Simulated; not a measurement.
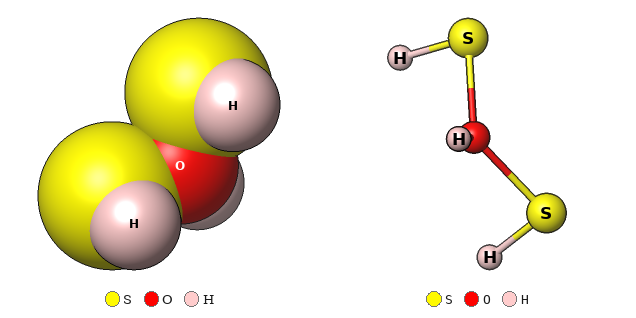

Two views of one molecule.

Charge +1, singlet. The geometry was computed by an optimisation with PBE0-D4/def2-TZVP. No frequency run is at hand to confirm it as a minimum.

### What is the molecular formula?

H3OS2(+), 6 atoms: 3 hydrogen, 1 oxygen and 2 sulfur.

### How many atoms are distinct by symmetry?

4: 2 S, 1 O, 2 H, 1 H.

### Give the symmetry (Schoenflies symbol).

Cs.

### Count the bonded pairs by element.

2 O–S, 2 S–H, 1 O–H. Sticks follow a distance rule.

Timing: the PBE0-D4/def2-TZVP run behind this (6 atoms in its input) took 16 s of wall time on 2 threads of Arm Neoverse V2. The host was shared, so the time is rough. The program was a development build.
